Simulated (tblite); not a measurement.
# Geometry relaxation, with input and output: C₄H₁₁NSSi

System: C₄H₁₁NSSi, SMILES C=C(C)S[SiH2]NC.
Method: GFN2-xTB geometry optimisation, gas phase (tblite 0.8.0).

It belongs to a series of runs on one base structure; here: C-C bond made double.

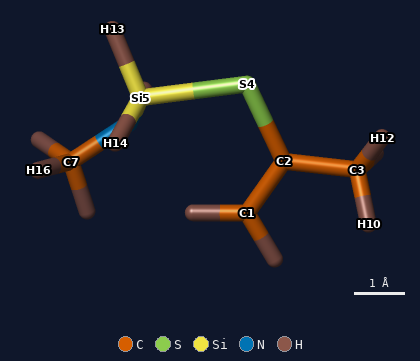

Fig. 1: The starting structure (stick view, seen at a tilt; atoms are numbered from 1 in the order of the input).

Input file:
```
{"job": {"kind": "relax", "xc": "GFN2-xTB", "basis": "xTB"}, "charge": 0, "multiplicity": 1}
C     -0.823500     1.023400     0.371400
C     -1.684300     0.035800     0.118300
C     -3.131200     0.336800     0.229000
S     -1.150700    -1.616600    -0.311500
Si     1.006900    -1.548100    -0.302900
N      1.417600    -0.217500    -1.401100
C      2.672100     0.416000    -1.181400
H     -1.256300     2.015500     0.634300
H      0.251100     0.915100     0.332200
H     -3.260200     1.176500     0.966100
H     -3.445200     0.672100    -0.789400
H     -3.748200    -0.553900     0.490900
H      1.425100    -2.806200    -0.974300
H      1.525000    -1.421800     1.038900
H      1.113500    -0.326600    -2.369400
H      3.276000    -0.016100    -0.345000
H      3.323100     0.429600    -2.089900
H      2.480400     1.492200    -0.957500
```

The first line tells a small driver script what to run in tblite; the rest is the geometry in Å.

Run on 1 CPU thread, shared host.

Launch command:
```bash
OMP_NUM_THREADS=1 python <driver script> task.json out
```

The program's output:
```
step      E/eV     max force
  0    -600.44417    2.118
  1    -600.63119    0.863
  2    -600.69215    0.741
  3    -600.73290    0.458
  4    -600.75805    0.412
  5    -600.77937    0.336
  6    -600.79875    0.372
  7    -600.81936    0.383
  8    -600.83915    0.349
  9    -600.85658    0.291
 10    -600.87143    0.318
 11    -600.88197    0.262
 12    -600.88919    0.204
 13    -600.89522    0.175
 14    -600.90115    0.183
 15    -600.90668    0.212
 16    -600.91095    0.158
 17    -600.91397    0.129
 18    -600.91632    0.115
 19    -600.91825    0.119
 20    -600.91995    0.110
 21    -600.92131    0.107
 22    -600.92240    0.092
 23    -600.92324    0.079
 24    -600.92404    0.076
 25    -600.92504    0.095
 26    -600.92644    0.130
 27    -600.92829    0.151
 28    -600.93069    0.151
 29    -600.93361    0.148
 30    -600.93671    0.156
 31    -600.93963    0.158
 32    -600.94234    0.151
 33    -600.94490    0.144
 34    -600.94748    0.148
 35    -600.95025    0.167
 36    -600.95325    0.154
 37    -600.95672    0.130
 38    -600.96109    0.158
 39    -600.96590    0.199
 40    -600.97019    0.240
 41    -600.97443    0.197
 42    -600.97867    0.231
 43    -600.98126    0.126
 44    -600.98461    0.155
 45    -600.98750    0.161
 46    -600.99014    0.116
 47    -600.99325    0.117
 48    -600.99642    0.110
 49    -600.99902    0.175
 50    -601.00053    0.134
 51    -601.00249    0.105
 52    -601.00384    0.068
 53    -601.00467    0.054
 54    -601.00541    0.052
 55    -601.00608    0.053
 56    -601.00677    0.056
 57    -601.00769    0.062
 58    -601.00874    0.059
 59    -601.00981    0.061
 60    -601.01078    0.065
 61    -601.01148    0.054
 62    -601.01187    0.038
 63    -601.01209    0.036
 64    -601.01228    0.034
 65    -601.01252    0.041
 66    -601.01282    0.043
 67    -601.01316    0.037
 68    -601.01346    0.041
 69    -601.01371    0.039
 70    -601.01390    0.032
 71    -601.01406    0.028
 72    -601.01422    0.033
 73    -601.01439    0.032
 74    -601.01453    0.029
 75    -601.01463    0.029
 76    -601.01469    0.023
 77    -601.01475    0.029
 78    -601.01483    0.027
 79    -601.01491    0.019
 80    -601.01497    0.018
 81    -601.01501    0.016
 82    -601.01504    0.018
 83    -601.01507    0.013
 84    -601.01510    0.008
```

Trajectory as extended XYZ (Å, eV, eV/Å), 6 of the 85 frames kept, from step=0 to step=84:
```
18
Properties=species:S:1:pos:R:3:forces:R:3 step=0 energy=-600.44417
C    -0.8235    1.0234    0.3714   -0.4280   0.4130   0.2150
C    -1.6843    0.0358    0.1183    1.0950   0.3750   0.4960
C    -3.1312    0.3368    0.2290   -0.9020  -0.0010  -0.3840
S    -1.1507   -1.6166   -0.3115   -0.3000   0.2180   0.0960
Si    1.0069   -1.5481   -0.3029   -0.0360   0.3060  -1.7440
N     1.4176   -0.2175   -1.4011   -0.6290  -1.7690   0.9810
C     2.6721    0.4160   -1.1814    1.2980   1.2730  -0.4480
H    -1.2563    2.0155    0.6343    0.6740  -0.8630  -0.2180
H     0.2511    0.9151    0.3322   -0.3530   0.1980   0.0230
H    -3.2602    1.1765    0.9661   -0.1790  -0.9600  -0.7750
H    -3.4452    0.6721   -0.7894   -0.1360  -0.1200   0.7920
H    -3.7482   -0.5539    0.4909    0.5210   0.7460  -0.0570
H     1.4251   -2.8062   -0.9743   -0.2230   0.1630   0.4390
H     1.5250   -1.4218    1.0389    0.0540   0.1670   0.1410
H     1.1135   -0.3266   -2.3694    0.3070   0.2560   0.4870
H     3.2760   -0.0161   -0.3450   -0.6630   0.2540  -0.6870
H     3.3231    0.4296   -2.0899   -0.3600  -0.2330   0.5540
H     2.4804    1.4922   -0.9575    0.2590  -0.4220   0.0880
18
Properties=species:S:1:pos:R:3:forces:R:3 step=17 energy=-600.91397
C    -0.7919    1.0829    0.4232   -0.0040  -0.0680   0.0690
C    -1.6487    0.1104    0.1526   -0.0640   0.0050  -0.0660
C    -3.1352    0.2993    0.1913    0.0210  -0.0250   0.0040
S    -1.1794   -1.5331   -0.3422   -0.1180   0.0450  -0.0260
Si    0.9705   -1.6001   -0.3932    0.0550   0.0580   0.0220
N     1.5351   -0.3396   -1.3974    0.0810   0.0170  -0.0650
C     2.7364    0.4430   -1.2209   -0.0070  -0.0310   0.0120
H    -1.1480    2.0627    0.6980    0.0260  -0.0410   0.0200
H     0.2705    0.9314    0.3968    0.0130   0.1120   0.0160
H    -3.4020    1.0806    0.9004    0.0080  -0.0020  -0.0410
H    -3.5024    0.5820   -0.7959    0.0090  -0.0300   0.0180
H    -3.6218   -0.6292    0.4781   -0.0170  -0.0020   0.0000
H     1.2180   -2.9717   -0.8280    0.0080   0.0200  -0.0190
H     1.4740   -1.3468    0.9494    0.0390  -0.0120   0.0570
H     1.0563   -0.1126   -2.2558   -0.0470  -0.0170   0.0480
H     3.3005    0.0601   -0.3741   -0.0360  -0.0230   0.0190
H     3.3799    0.3977   -2.1037   -0.0530   0.0110   0.0080
H     2.4794    1.4894   -1.0198    0.0830  -0.0170  -0.0760
18
Properties=species:S:1:pos:R:3:forces:R:3 step=34 energy=-600.94748
C    -0.8404    1.0925    0.5313    0.0230   0.0010  -0.0240
C    -1.6615    0.1355    0.1293   -0.0050  -0.0790   0.0910
C    -3.1514    0.2819    0.1611    0.0490  -0.0050  -0.0030
S    -1.1584   -1.4594   -0.4790   -0.1400  -0.0240  -0.0430
Si    0.9865   -1.5730   -0.3706    0.0650   0.0880  -0.0030
N     1.5453   -0.3183   -1.3798    0.0270   0.1110  -0.0080
C     2.7956    0.3938   -1.2873   -0.0150  -0.0120  -0.0060
H    -1.2390    2.0110    0.9262   -0.0140   0.0590  -0.0260
H     0.2291    1.0211    0.4808    0.0510  -0.0640   0.0470
H    -3.4369    1.1219    0.7901   -0.0140  -0.0160  -0.0070
H    -3.5199    0.4600   -0.8486   -0.0350  -0.0550   0.0030
H    -3.6103   -0.6303    0.5362   -0.0180   0.0270  -0.0230
H     1.2800   -2.9297   -0.8247   -0.0390  -0.0060   0.0310
H     1.4347   -1.3384    0.9975   -0.0130  -0.0120   0.0170
H     0.9638   -0.0052   -2.1428    0.0560   0.0140  -0.0110
H     3.3359    0.0467   -0.4092   -0.0200   0.0200  -0.0170
H     3.4294    0.2278   -2.1643   -0.0570  -0.0020   0.0000
H     2.6088    1.4685   -1.1873    0.0970  -0.0450  -0.0180
18
Properties=species:S:1:pos:R:3:forces:R:3 step=50 energy=-601.00053
C    -0.9301    1.0329    0.7133    0.0230   0.0220  -0.0020
C    -1.7126    0.1261    0.1496   -0.0190   0.0650   0.0410
C    -3.2016    0.2378    0.1158   -0.0690  -0.0010   0.0240
S    -1.1551   -1.3672   -0.6295   -0.0160   0.0250   0.0270
Si    0.9764   -1.4053   -0.3645    0.0620  -0.0430  -0.0350
N     1.5438   -0.0590   -1.2567    0.0480  -0.0610  -0.0470
C     2.9317    0.3180   -1.4033   -0.0430  -0.0120  -0.0160
H    -1.3528    1.9076    1.1793   -0.0550  -0.0090  -0.0210
H     0.1407    0.9610    0.7371    0.0370  -0.0330  -0.0120
H    -3.5378    1.1690    0.5632    0.0320   0.0490  -0.0010
H    -3.5581    0.1835   -0.9117   -0.0120  -0.0350   0.0240
H    -3.6343   -0.5921    0.6704   -0.0750  -0.0560  -0.0390
H     1.3167   -2.7548   -0.8219    0.0050   0.0640   0.0070
H     1.2939   -1.2416    1.0506    0.0510   0.0140  -0.0230
H     0.9714    0.2378   -2.0377    0.1140   0.0570   0.0410
H     3.4755    0.0081   -0.5133   -0.0380   0.0330   0.0020
H     3.4064   -0.1590   -2.2681   -0.0420   0.0220   0.0110
H     3.0172    1.4035   -1.5136   -0.0050  -0.1000   0.0180
18
Properties=species:S:1:pos:R:3:forces:R:3 step=67 energy=-601.01316
C    -0.9692    1.0331    0.7400   -0.0030   0.0140   0.0100
C    -1.7492    0.1218    0.1808    0.0120   0.0100  -0.0160
C    -3.2399    0.2287    0.1227    0.0040   0.0040  -0.0020
S    -1.1539   -1.3621   -0.5880   -0.0170  -0.0310  -0.0100
Si    0.9881   -1.3743   -0.3819    0.0130  -0.0240   0.0040
N     1.5720   -0.0376   -1.2722    0.0070  -0.0050   0.0260
C     2.9703    0.2845   -1.4201   -0.0160   0.0210   0.0080
H    -1.3993    1.9081    1.1971    0.0010   0.0230   0.0030
H     0.1021    0.9483    0.7667   -0.0140   0.0220   0.0140
H    -3.5737    1.1776    0.5346    0.0040   0.0030   0.0180
H    -3.5788    0.1477   -0.9088   -0.0010  -0.0190   0.0040
H    -3.6930   -0.5856    0.6858   -0.0060  -0.0130  -0.0110
H     1.3277   -2.7172   -0.8497   -0.0140   0.0070  -0.0180
H     1.3649   -1.2111    1.0186    0.0090   0.0030   0.0150
H     1.0072    0.3300   -2.0235    0.0030   0.0060  -0.0350
H     3.4950   -0.0196   -0.5168    0.0010   0.0010  -0.0260
H     3.4284   -0.2272   -2.2727   -0.0030   0.0000   0.0100
H     3.0926    1.3612   -1.5537    0.0200  -0.0210   0.0070
18
Properties=species:S:1:pos:R:3:forces:R:3 step=84 energy=-601.01510
C    -0.9835    1.0527    0.7444    0.0010   0.0000  -0.0040
C    -1.7525    0.1297    0.1886   -0.0040  -0.0010   0.0040
C    -3.2441    0.2219    0.1262   -0.0060   0.0020  -0.0050
S    -1.1524   -1.3617   -0.5638   -0.0040   0.0000   0.0010
Si    0.9917   -1.3717   -0.3879    0.0030  -0.0020   0.0010
N     1.5752   -0.0280   -1.2698   -0.0030   0.0000   0.0000
C     2.9777    0.2767   -1.4175    0.0000   0.0040   0.0030
H    -1.4233    1.9321    1.1852    0.0050  -0.0050   0.0000
H     0.0881    0.9768    0.7828   -0.0020   0.0070  -0.0040
H    -3.5896    1.1639    0.5445    0.0000  -0.0020   0.0070
H    -3.5787    0.1420   -0.9068   -0.0020   0.0000  -0.0030
H    -3.6911   -0.6026    0.6798    0.0040  -0.0020   0.0000
H     1.3108   -2.7108   -0.8814    0.0000   0.0060   0.0030
H     1.3956   -1.2156    1.0061   -0.0020  -0.0040   0.0040
H     1.0221    0.3275   -2.0364    0.0040   0.0040  -0.0020
H     3.4995   -0.0384   -0.5172    0.0030   0.0010  -0.0010
H     3.4285   -0.2395   -2.2709    0.0010   0.0010  -0.0050
H     3.1174    1.3514   -1.5471    0.0020  -0.0080   0.0000
```

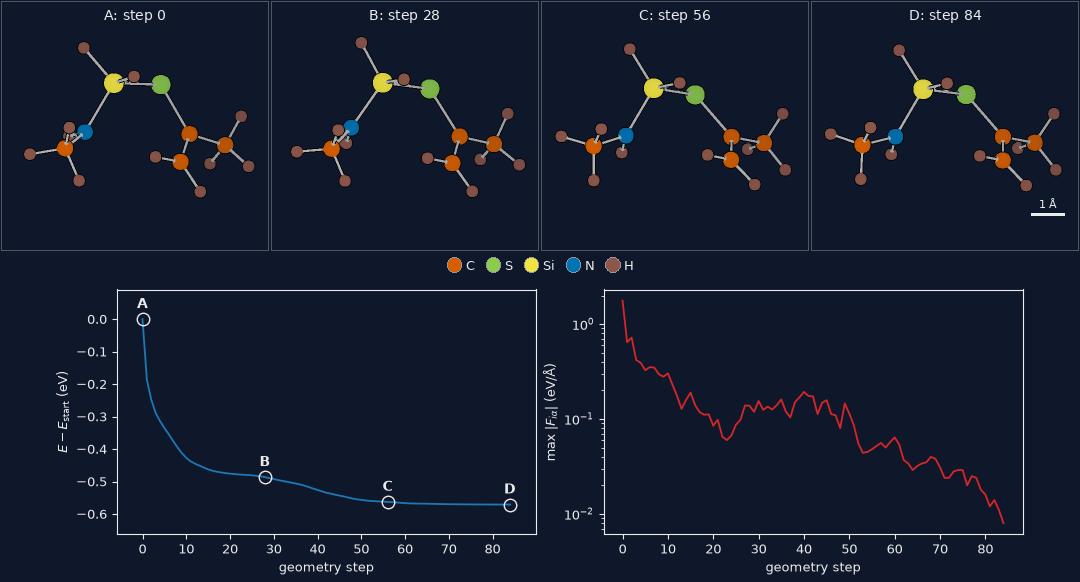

Fig. 2: Frames of the relaxation (ball-and-stick view, seen at a tilt) above the curves, on which the letters mark them (steps are counted from 0).

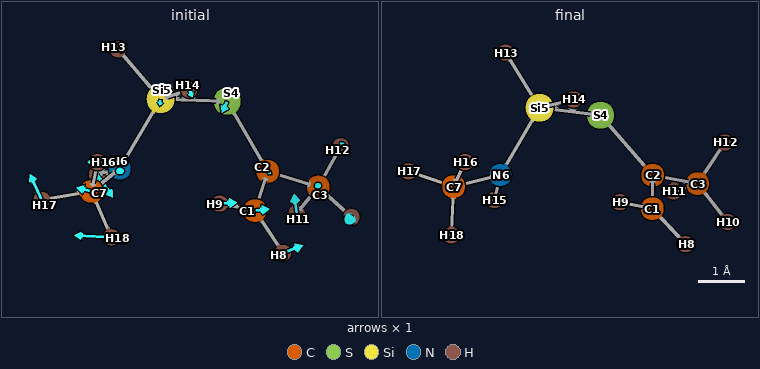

Fig. 3: Before (left) and after (right) the relaxation, at one scale (ball-and-stick view, seen at a tilt). The teal arrows give the displacements, at true length. H18 moves most after the best rigid fit: 0.88 Å. By element the largest moves are H 0.88 Å, C 0.41 Å, S 0.36 Å, N 0.28 Å, Si 0.19 Å. Among the contacts that change: Si5–N6 1.773 → 1.710 Å, C3–H10 1.125 → 1.087 Å, C1–H8 1.114 → 1.078 Å, C3–H12 1.115 → 1.089 Å. Among the angles that change: N6–Si5–H13 106.9° → 118.1°, C3–C2–S4 119.8° → 111.8°, Si5–N6–C7 116.3° → 123.4°. The energy falls by 0.571 eV in 84 geometry steps. The largest force component goes from 1.8 to 0.008 eV/Å. (Atoms are counted from 1 in the order of the input.)

Summary:

| quantity | value |
| --- | --- |
| outcome | converged |
| total energy | −601.0151 eV |
| wall time | 2.2 s |
| peak memory | 0.18 GiB |

Hardware: one thread of Intel Xeon at 2.5 GHz. The machine was shared with other jobs.
